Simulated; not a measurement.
# CH6NOSi (doublet): what the fields show

Input file:

```
crystal:
  periodic: [false, false, false]
  atoms:
    - {symbol: C, position_ang: [0.075618, 1.321824, 0.308134]}
    - {symbol: Si, position_ang: [-0.277069, -0.455136, -0.101768]}
    - {symbol: N, position_ang: [0.904814, -1.199257, -1.150630]}
    - {symbol: O, position_ang: [-0.310081, -1.266333, 1.325077]}
    - {symbol: H, position_ang: [1.069039, 1.426169, 0.749756]}
    - {symbol: H, position_ang: [0.021547, 1.949769, -0.583939]}
    - {symbol: H, position_ang: [-0.657185, 1.688318, 1.031144]}
    - {symbol: H, position_ang: [-1.574178, -0.600255, -0.831843]}
    - {symbol: H, position_ang: [1.061018, -0.695841, -2.025882]}
    - {symbol: H, position_ang: [-0.230426, -2.220459, 1.282953]}
basis:
  gaussian: {orbitals: def2-TZVPP}
magnetization: {spin_polarized: true, initial_magnetization: 1}
hamiltonian: {xc: pbe0, dispersion: d4}
output: {orbitals: {seedname: orbitals}}
```

Command:

```sh
dft run in.yaml --threads 4 --pin off --events-out ev --progress --plain --max-ram 10444MiB
```

Geometry: PBE0-D4/def2-TZVP.

All numbers below come from UKS PBE0-D4/def2-TZVPP.

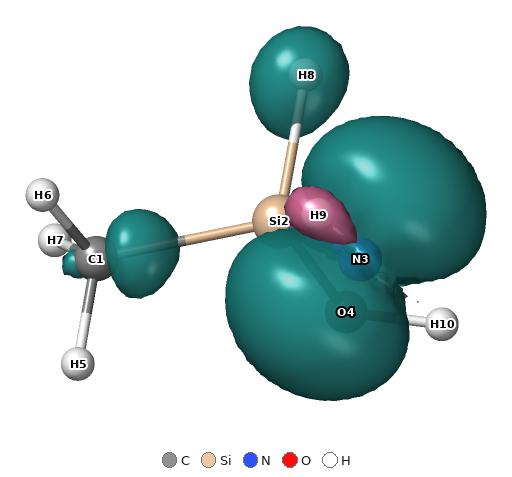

Figure 1. Isosurfaces of the spin density (α minus β) at +0.02 (teal) and −0.02 e/Å³ (pink), seen from one side.

**Which atoms carry the spin?**

The unpaired spin (1 electron) lies mostly on N3 (about 0.8) and Si2 (about 0.1), in electrons by Hirshfeld's partition.

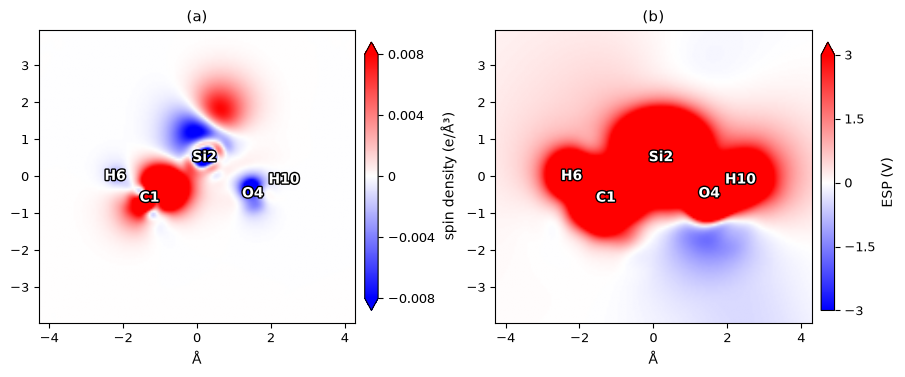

Figure 2. (a) spin density; (b) molecular electrostatic potential on the plane of atoms Si2, C1 and H6.

**Describe what can be read from this map.**

The section cuts through C, Si, O and H sites. The unpaired spin (1 electron) lies mostly on N3 (about 0.8) and Si2 (about 0.1), in electrons by Hirshfeld's partition. In this plane, outside the dense part of the molecule, the potential is most negative (−1.7 V) near O4.

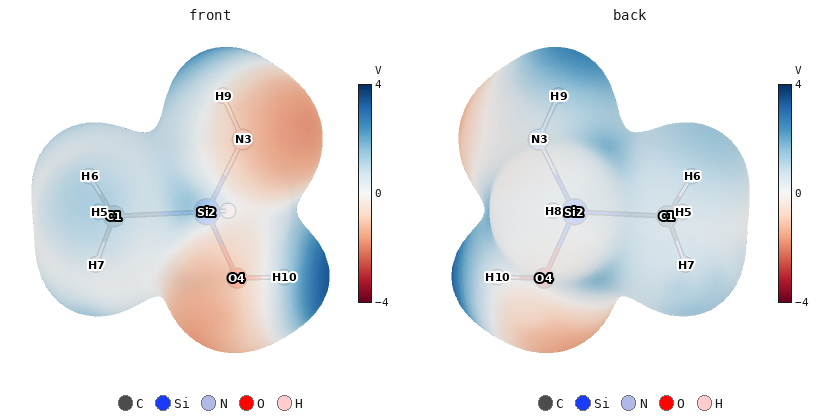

Figure 3. The electrostatic potential painted on the density surface at 0.004 e/bohr³, seen from the front and from behind; the colour scale runs from red (negative) to blue (positive).

**Describe the electrostatic potential map.**

The most negative region (about −1.8 V, or −42 kcal/mol for a unit charge) lies over N3, the most positive (about +3.2 V, or +74 kcal/mol for a unit charge) over H10. N3 is a likely acceptor of a hydrogen bond.

Run time: the PBE0-D4/def2-TZVPP single point behind this (10 atoms in its input) took 4.4 s of wall time on 4 threads of Arm Neoverse V1. The host was shared, so the time is rough. The program was a development build.
